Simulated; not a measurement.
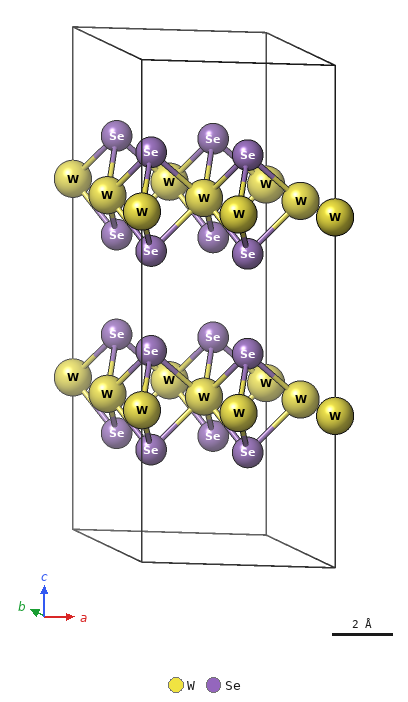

Figure 1. The input geometry (ball-and-stick view of the 2 × 2 repeat of the cell, with the vacuum cut short, seen slightly off an axis). An atom can appear more than once, as a periodic image.

Geometry relaxation, with input and output: WSe2 (part 1 of 3)

WSe2 (slab, 6 atoms in the cell), computed with DFT PBE+D3(BJ), scalar-relativistic, plane waves, PAW, PAW set soft_1, no spin polarisation.

The input holds or restrains some coordinates. Forces given for the steps count only the free coordinates.

## Input
```yaml
crystal:
  lattice:
    - [3.2857533799, 0.0, 0.0]
    - [-1.64287669, 2.8455458976, 0.0]
    - [0.0, 0.0, 24.237418752]
  atoms:
    - { symbol: W, position: [0.0, 0.0, 0.2551573149] }
    - { symbol: Se, position: [0.3333333333, 0.6666666667, 0.3246512946] }
    - { symbol: Se, position: [0.3333333333, 0.6666666667, 0.1856633351] }
    - { symbol: W, position: [0.0, 0.0, 0.5347543068] }
    - { symbol: Se, position: [0.3333333333, 0.6666666667, 0.6042482866] }
    - { symbol: Se, position: [0.3333333333, 0.6666666667, 0.4652603271] }
basis:
  ecutwfc: 420
kpoints:
  mp_grid: { grid: [9, 9, 1] }
hamiltonian:
  xc: pbe
  pseudopotentials: { kind: paw, paw: { folder: soft_1 } }
  dispersion: d3bj
scf:
  occupations: { method: gaussian, width: 0.05 }
output:
  forces: true
  eigenvalues: true
relax:
  adjacent_minimum: "off"
  f_tol: 0.003
  max_steps: 20
  constraints: [{ site: 2 }, { sites: [0, 1, 3, 4, 5], fix: xy }]
efield:
  axis: 3
  dipole_correction: true
  ramp_width: 0.04
```

Launched with:
```bash
dft run input.yaml --threads 2 --pin off --max-ram 6144MiB --backend cpu --events-out ev --progress --plain --runs-dir out
```

## What the program printed
```
Engine: dft, x86_64-unknown-linux-gnu
Pseudopotentials: kind: paw
Pseudopotential: W, paw, valence charge 14, recommended cutoff 420 eV (normal), [file]
Pseudopotential: Se, paw, valence charge 16, recommended cutoff 420 eV (normal), [file]
Functional definition: PBE
  parameter kappa = 0.804
  parameter beta = 0.06672455060314922
  exchange = pbe_x(kappa = kappa, mu = beta*pi^2/3)
  correlation = pbe_c(beta = beta)
Crystal: 6 atoms, lattice volume = 226.614 Å³
Basis set: ecut = 420 eV, 4497 PW (Γ), exchange–correlation on 48×48×360 points (8 copies of the dense FFT grid, shifted against one another)
Bands: 56, of which v1, the nominal top of the filled ones, is band 46 counted from 1 (45 counted from 0)
Symmetry: 6 space group operations
k-points: 12 of 81 (time reversal used)
Non-local potential: W, projectors of the file, l = 0: 3, l = 1: 2, l = 2: 2, l = 3: 1
Non-local potential: Se, projectors of the file, l = 0: 2, l = 1: 2, l = 2: 3, l = 3: 1
PAW form: soft (Blöchl's): semilocal exchange-correlation on the pseudo side does not see the compensation charge
PAW one-centre angular grid: W, 590 points (default); XC on 64 Gauss nodes
PAW one-centre angular grid: Se, 590 points (default); XC on 64 Gauss nodes
Initial density: superposition of atomic densities (neutral atoms: chi_scale 0, normalization atom)
Initial wavefunctions: pseudopotential atomic-orbital guess
Functional: x = pbe(κ = 0.804, μ = 0.2195149727645171), c = pbe(β = 0.06672455060314922)
iter 1 solved again at ethr=2.31e-3 eV; its pass at ethr=3.10e-3 eV (dr2=2.13e0 eV) is discarded
SCF iter   1: F=—  HF=-42654.352477 eV  |F-HF|=—  |Δ(HF+E_count)|=         —  Δρ=2.50e-2  dr2=2.17e0  ethr=2.31e-3  p=-0.000 e·Å  D=-6.49e-7 V/Å  ΔV_dip=0.00 eV  dr2_dipole=1.03e-9  V_vac-E_F(+/−)=5.57/5.57 eV  ⟨swp⟩=1.0  Hψ=3547  notcnv=0
efield: sawtooth ramp at fractional position 0.8750 (placed from the atoms, in the widest stretch of the axis that holds none; the zero of the levels goes with the place), width 0.0400; the density the first Hamiltonian is built on has a dipole p = -0.000 e·Å; the dipole correction subtracts the counter field D = -6.49e-7 V/Å, which shifts the + side's vacuum level by +0.00 eV against the − side's; the planar-averaged density in the ramp window peaks in size at 1.4e-5 e/Å³
preconditioner: auto → Resta (q_TF=auto, 2.348 Å⁻¹)  ε∞=3.7  [insulator: Δε(μ)=1.488 eV  Ē_g=9.053 eV  σ=0.050 eV  W_gap=1.00  n_scr=60 (ndim 8)  ℏωp=14.8 eV  f_vac=0.451  D(μ)=0.00/eV (n_scr^D=0)  ε∞_Penn≈3.7  vacuum switching on, ρ_ref=5.9e-3 e/Å³]
SCF iter   2: F=—  HF=-42653.889037 eV  |F-HF|=—  |Δ(HF+E_count)|=   4.63e-1  Δρ=1.36e-2  dr2=5.02e-1  ethr=2.31e-3  p=-0.000 e·Å  D=-2.24e-5 V/Å  ΔV_dip=0.00 eV  dr2_dipole=1.05e-8  V_vac-E_F(+/−)=5.00/5.00 eV  ⟨swp⟩=2.8  Hψ=1089  notcnv=0  defer=4
SCF iter   3: F=—  HF=-42653.764122 eV  |F-HF|=—  |Δ(HF+E_count)|=   1.25e-1  Δρ=2.28e-3  dr2=2.93e-2  ethr=5.46e-4  p=-0.000 e·Å  D=-1.23e-7 V/Å  ΔV_dip=0.00 eV  dr2_dipole=5.72e-8  V_vac-E_F(+/−)=4.51/4.51 eV  ⟨swp⟩=3.3  Hψ=1115  notcnv=0  defer=10
SCF iter   4: F=—  HF=-42653.763590 eV  |F-HF|=—  |Δ(HF+E_count)|=   5.32e-4  Δρ=1.70e-3  dr2=1.56e-2  ethr=3.19e-5  p=-0.000 e·Å  D=-6.32e-5 V/Å  ΔV_dip=0.00 eV  dr2_dipole=2.92e-7  V_vac-E_F(+/−)=4.34/4.34 eV  ⟨swp⟩=3.2  Hψ=1284  notcnv=0  defer=18
SCF iter   5: F=—  HF=-42653.762527 eV  |F-HF|=—  |Δ(HF+E_count)|=   1.06e-3  Δρ=4.24e-4  dr2=8.13e-4  ethr=1.70e-5  p=0.000 e·Å  D=1.30e-5 V/Å  ΔV_dip=-0.00 eV  dr2_dipole=3.93e-8  V_vac-E_F(+/−)=4.34/4.34 eV  ⟨swp⟩=2.0  Hψ=873  notcnv=0  defer=21
SCF iter   6: F=—  HF=-42653.762820 eV  |F-HF|=—  |Δ(HF+E_count)|=   2.94e-4  Δρ=2.18e-4  dr2=2.31e-4  ethr=8.84e-7  p=-0.000 e·Å  D=-3.13e-5 V/Å  ΔV_dip=0.00 eV  dr2_dipole=8.59e-8  V_vac-E_F(+/−)=4.32/4.31 eV  ⟨swp⟩=2.0  Hψ=1172  notcnv=0  defer=21
SCF iter   7: F=—  HF=-42653.762985 eV  |F-HF|=—  |Δ(HF+E_count)|=   1.64e-4  Δρ=1.17e-4  dr2=3.20e-4  ethr=2.51e-7  p=0.000 e·Å  D=4.80e-5 V/Å  ΔV_dip=-0.00 eV  dr2_dipole=2.65e-7  V_vac-E_F(+/−)=4.29/4.29 eV  ⟨swp⟩=2.1  Hψ=860  notcnv=0  defer=21
SCF iter   8: F=—  HF=-42653.762962 eV  |F-HF|=—  |Δ(HF+E_count)|=   2.31e-5  Δρ=4.52e-5  dr2=4.13e-6  ethr=2.51e-7  p=-0.000 e·Å  D=-6.93e-7 V/Å  ΔV_dip=0.00 eV  dr2_dipole=3.03e-12  V_vac-E_F(+/−)=4.29/4.29 eV  ⟨swp⟩=2.0  Hψ=743  notcnv=0  defer=21
SCF iter   9: F=—  HF=-42653.762879 eV  |F-HF|=—  |Δ(HF+E_count)|=   8.22e-5  Δρ=9.82e-6  dr2=6.21e-7  ethr=4.49e-9  p=0.000 e·Å  D=6.31e-6 V/Å  ΔV_dip=-0.00 eV  dr2_dipole=4.54e-9  V_vac-E_F(+/−)=4.29/4.29 eV  ⟨swp⟩=3.0  Hψ=1214  notcnv=0  defer=21
iter 10 did not close the SCF: its close was put off until two iterations running show no level that it waits for move by more than its bar (scf_convergence_deferred on its scf_iter line)
SCF iter  10: F=-42653.762879 eV  HF=-42653.762879 eV  |F-HF|=3.47e-8  |Δ(HF+E_count)|=   1.19e-7  Δρ=2.94e-6  dr2=6.10e-8  ethr=2.45e-10  p=-0.000 e·Å  D=-1.31e-5 V/Å  ΔV_dip=0.00 eV  dr2_dipole=1.81e-8  V_vac-E_F(+/−)=4.29/4.29 eV  ⟨swp⟩=11.8  Hψ=3192  notcnv=0
iter 11 did not close the SCF: its close was put off until two iterations running show no level that it waits for move by more than its bar (scf_convergence_deferred on its scf_iter line)
SCF iter  11: F=-42653.762879 eV  HF=-42653.762880 eV  |F-HF|=2.07e-7  |Δ(HF+E_count)|=   3.89e-8  Δρ=2.86e-6  dr2=1.39e-7  ethr=6.63e-11  p=0.000 e·Å  D=2.63e-5 V/Å  ΔV_dip=-0.00 eV  dr2_dipole=7.87e-8  V_vac-E_F(+/−)=4.29/4.29 eV  ⟨swp⟩=3.4  Hψ=2540  notcnv=0  recentre
SCF iter  12: F=-42653.762879 eV  HF=-42653.762879 eV  |F-HF|=1.13e-9  |Δ(HF+E_count)|=   1.47e-8  Δρ=8.56e-7  dr2=3.70e-9  ethr=6.63e-11  p=-0.000 e·Å  D=-3.68e-6 V/Å  ΔV_dip=0.00 eV  dr2_dipole=1.19e-9  V_vac-E_F(+/−)=4.29/4.29 eV  ⟨swp⟩=2.9  Hψ=2182  notcnv=0
SCF 1 converged in 12 iterations: F = -42653.762879 eV  dr2 = 3.70e-9
  greatest PAW one-centre occupation: 1.000 electrons in one spin orbital (limit 2), on the Se atom at site 1 (counted from 0), in its partial waves of l = 2
relax step   1: F+E_penalty+E_count = -42653.76287950 eV  Δ(F+E_penalty+E_count) = +0.000e0 eV  max|allowed force component| = 1.592e-1 eV/Å  Δτ_max = 0.0000 Å  (12 SCF iters, dr2 threshold 2.25e-7 eV, accepted)
Initial density: handed on by an earlier stage of this run
Initial wavefunctions: those handed on with the density
iter 1 solved again at ethr=1.59e-4 eV; its pass at ethr=3.10e-3 eV (dr2=1.46e-1 eV) is discarded
SCF iter   1: F=—  HF=-42653.790524 eV  |F-HF|=—  |Δ(HF+E_count)|=         —  Δρ=8.88e-3  dr2=1.48e-1  ethr=1.59e-4  p=-0.000 e·Å  D=-3.51e-6 V/Å  ΔV_dip=0.00 eV  dr2_dipole=6.99e-3  V_vac-E_F(+/−)=4.27/4.27 eV  ⟨swp⟩=1.8  Hψ=2464  notcnv=0  defer=34
efield: sawtooth ramp at fractional position 0.8750 (handed on by an earlier solve), width 0.0400; the density the first Hamiltonian is built on has a dipole p = -0.000 e·Å; the dipole correction subtracts the counter field D = -3.51e-6 V/Å, which shifts the + side's vacuum level by +0.00 eV against the − side's; the planar-averaged density in the ramp window peaks in size at 4.7e-6 e/Å³
preconditioner: auto → Resta (q_TF=auto, 2.348 Å⁻¹)  ε∞=3.8  [insulator: Δε(μ)=1.575 eV  Ē_g=8.883 eV  σ=0.050 eV  W_gap=1.00  n_scr=60 (ndim 8)  ℏωp=14.8 eV  f_vac=0.470  D(μ)=0.00/eV (n_scr^D=0)  ε∞_Penn≈3.8  vacuum switching on, ρ_ref=5.7e-3 e/Å³]
SCF iter   2: F=—  HF=-42653.776027 eV  |F-HF|=—  |Δ(HF+E_count)|=   1.45e-2  Δρ=4.37e-3  dr2=4.75e-2  ethr=1.59e-4  p=-0.017 e·Å  D=-1.36e-2 V/Å  ΔV_dip=0.33 eV  dr2_dipole=6.16e-3  V_vac-E_F(+/−)=4.53/4.19 eV  ⟨swp⟩=2.8  Hψ=838  notcnv=0  defer=34
SCF iter   3: F=—  HF=-42653.773313 eV  |F-HF|=—  |Δ(HF+E_count)|=   2.71e-3  Δρ=2.68e-3  dr2=2.50e-2  ethr=5.17e-5  p=0.001 e·Å  D=6.53e-4 V/Å  ΔV_dip=-0.02 eV  dr2_dipole=2.64e-3  V_vac-E_F(+/−)=4.26/4.27 eV  ⟨swp⟩=2.2  Hψ=987  notcnv=0  defer=35
SCF iter   4: F=—  HF=-42653.771957 eV  |F-HF|=—  |Δ(HF+E_count)|=   1.36e-3  Δρ=5.15e-4  dr2=5.38e-4  ethr=2.72e-5  p=-0.004 e·Å  D=-2.82e-3 V/Å  ΔV_dip=0.07 eV  dr2_dipole=9.26e-5  V_vac-E_F(+/−)=4.32/4.25 eV  ⟨swp⟩=2.0  Hψ=827  notcnv=0  defer=36
SCF iter   5: F=—  HF=-42653.772006 eV  |F-HF|=—  |Δ(HF+E_count)|=   4.98e-5  Δρ=2.87e-4  dr2=7.00e-4  ethr=5.84e-7  p=-0.000 e·Å  D=-2.75e-4 V/Å  ΔV_dip=0.01 eV  dr2_dipole=3.29e-5  V_vac-E_F(+/−)=4.28/4.27 eV  ⟨swp⟩=3.7  Hψ=1314  notcnv=0  defer=36
SCF iter   6: F=—  HF=-42653.771931 eV  |F-HF|=—  |Δ(HF+E_count)|=   7.55e-5  Δρ=5.68e-5  dr2=2.18e-5  ethr=5.84e-7  p=-0.001 e·Å  D=-5.67e-4 V/Å  ΔV_dip=0.01 eV  dr2_dipole=8.55e-6  V_vac-E_F(+/−)=4.28/4.26 eV  ⟨swp⟩=2.0  Hψ=800  notcnv=0  defer=36
SCF iter   7: F=—  HF=-42653.771935 eV  |F-HF|=—  |Δ(HF+E_count)|=   3.78e-6  Δρ=4.14e-5  dr2=2.19e-5  ethr=2.37e-8  p=0.000 e·Å  D=8.42e-5 V/Å  ΔV_dip=-0.00 eV  dr2_dipole=1.54e-6  V_vac-E_F(+/−)=4.27/4.27 eV  ⟨swp⟩=2.1  Hψ=1143  notcnv=0  defer=36
SCF iter   8: F=—  HF=-42653.771936 eV  |F-HF|=—  |Δ(HF+E_count)|=   8.94e-7  Δρ=2.03e-5  dr2=2.03e-6  ethr=2.37e-8  p=0.000 e·Å  D=3.41e-5 V/Å  ΔV_dip=-0.00 eV  dr2_dipole=2.56e-7  V_vac-E_F(+/−)=4.27/4.27 eV  ⟨swp⟩=2.0  Hψ=770  notcnv=0  defer=36
SCF iter   9: F=-42653.771935 eV  HF=-42653.771935 eV  |F-HF|=1.99e-8  |Δ(HF+E_count)|=   1.67e-7  Δρ=8.79e-6  dr2=3.66e-7  ethr=1.72e-9  p=0.000 e·Å  D=1.27e-4 V/Å  ΔV_dip=-0.00 eV  dr2_dipole=1.24e-8  V_vac-E_F(+/−)=4.27/4.27 eV  ⟨swp⟩=12.8  Hψ=3105  notcnv=0
SCF 2 converged in 9 iterations: F = -42653.771935 eV  dr2 = 3.66e-7
relax step   2: F+E_penalty+E_count = -42653.77193540 eV  Δ(F+E_penalty+E_count) = -9.056e-3 eV  max|allowed force component| = 3.289e-1 eV/Å  Δτ_max = 0.1948 Å  (9 SCF iters, dr2 threshold 1.58e-6 eV, accepted)
SCF iter   1: F=—  HF=-42653.779533 eV  |F-HF|=—  |Δ(HF+E_count)|=         —  Δρ=9.29e-4  dr2=2.27e-3  ethr=1.48e-5  p=0.000 e·Å  D=1.28e-4 V/Å  ΔV_dip=-0.00 eV  dr2_dipole=9.36e-5  V_vac-E_F(+/−)=4.27/4.27 eV  ⟨swp⟩=2.6  Hψ=1214  notcnv=0  defer=36
efield: sawtooth ramp at fractional position 0.8750 (handed on by an earlier solve), width 0.0400; the density the first Hamiltonian is built on has a dipole p = 0.000 e·Å; the dipole correction subtracts the counter field D = 1.28e-4 V/Å, which shifts the + side's vacuum level by -0.00 eV against the − side's; the planar-averaged density in the ramp window peaks in size at 2.5e-6 e/Å³
preconditioner: auto → Resta (q_TF=auto, 2.348 Å⁻¹)  ε∞=3.8  [insulator: Δε(μ)=1.542 eV  Ē_g=8.852 eV  σ=0.050 eV  W_gap=1.00  n_scr=60 (ndim 8)  ℏωp=14.8 eV  f_vac=0.467  D(μ)=0.00/eV (n_scr^D=0)  ε∞_Penn≈3.8  vacuum switching on, ρ_ref=5.7e-3 e/Å³]
SCF iter   2: F=—  HF=-42653.779156 eV  |F-HF|=—  |Δ(HF+E_count)|=   3.77e-4  Δρ=4.36e-4  dr2=6.15e-4  ethr=2.47e-6  p=-0.002 e·Å  D=-1.47e-3 V/Å  ΔV_dip=0.04 eV  dr2_dipole=9.19e-5  V_vac-E_F(+/−)=4.30/4.26 eV  ⟨swp⟩=2.0  Hψ=902  notcnv=0  defer=36
SCF iter   3: F=—  HF=-42653.779083 eV  |F-HF|=—  |Δ(HF+E_count)|=   7.25e-5  Δρ=2.78e-4  dr2=1.62e-4  ethr=6.68e-7  p=-0.000 e·Å  D=-7.67e-5 V/Å  ΔV_dip=0.00 eV  dr2_dipole=1.18e-5  V_vac-E_F(+/−)=4.28/4.27 eV  ⟨swp⟩=2.0  Hψ=800  notcnv=0  defer=36
SCF iter   4: F=—  HF=-42653.779079 eV  |F-HF|=—  |Δ(HF+E_count)|=   4.58e-6  Δρ=1.36e-4  dr2=6.53e-5  ethr=1.76e-7  p=-0.001 e·Å  D=-4.93e-4 V/Å  ΔV_dip=0.01 eV  dr2_dipole=1.04e-5  V_vac-E_F(+/−)=4.28/4.27 eV  ⟨swp⟩=2.0  Hψ=756  notcnv=0  defer=36
SCF iter   5: F=-42653.779070 eV  HF=-42653.779070 eV  |F-HF|=4.42e-7  |Δ(HF+E_count)|=   8.50e-6  Δρ=4.05e-5  dr2=3.55e-6  ethr=7.35e-9  p=-0.000 e·Å  D=-6.77e-5 V/Å  ΔV_dip=0.00 eV  dr2_dipole=1.03e-8  V_vac-E_F(+/−)=4.27/4.27 eV  ⟨swp⟩=10.7  Hψ=3379  notcnv=0
SCF 3 converged in 5 iterations: F = -42653.779070 eV  dr2 = 3.55e-6
relax step   3: F+E_penalty+E_count = -42653.77906976 eV  Δ(F+E_penalty+E_count) = -7.134e-3 eV  max|allowed force component| = 9.100e-2 eV/Å  Δτ_max = 0.0256 Å  (5 SCF iters, dr2 threshold 6.76e-6 eV, accepted)
```

The PBE+D3(BJ) relaxation behind this (6 atoms in its input) took 22 s of wall time on 2 threads of AMD EPYC 9R45 (Zen 5), with a peak memory of 0.6 GiB. The host was shared, so the time is rough. The program was a development build.
